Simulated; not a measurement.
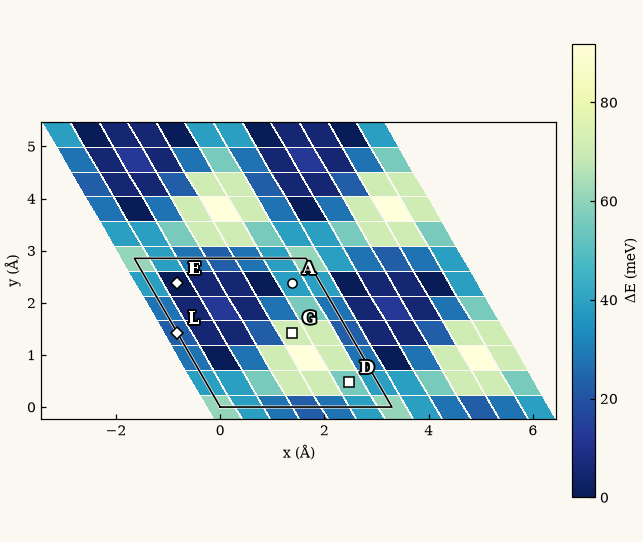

S on a two-dimensional sheet of MgO of the honeycomb type (2 atoms of substrate and one adsorbate in a 1 × 1 cell). S is moved over the surface cell; relaxed at each place: the height of the adsorbate's atoms; substrate rigid; the origin of the map has the adsorbate above Mg1. Places are given modulo a cell vector. The map is drawn in real space over the plane of the surface. The grid has 6 × 6 points; 10 points were computed and 26 follow by symmetry. Energies are in meV, from the lowest grid point. The magnetic moment jumps between some neighbouring points. With one adsorbate in each 1 × 1 cell, its nearest image is 3.3 Å away, so neighbouring adsorbates interact. Level of theory: DFT PBE+D3(BJ), scalar-relativistic, plane waves, PAW. Settings: cutoff 420 eV, k-mesh 9×9×1, gaussian smearing 0.05 eV, spin-polarised.

In the figure: one coloured cell a grid point, the outline of one cell of the 2 × 2 shown, lettered points.

Rank the lettered points by energy, lowest first.

Answer. E (0 meV), L (23 meV), A (39 meV), D (56 meV), G (71 meV).

PAW datasets: the set soft_1.

Timing: the run behind this (3 atoms in its input) took 11 min (wall time) on one thread of Arm Neoverse V2. Command: `dft run input.yaml --threads 1 --pin off --max-ram 3072MiB --backend cpu --events-out ev --progress --plain --runs-dir out`. The host was shared, so the time is rough. The program was a development build.
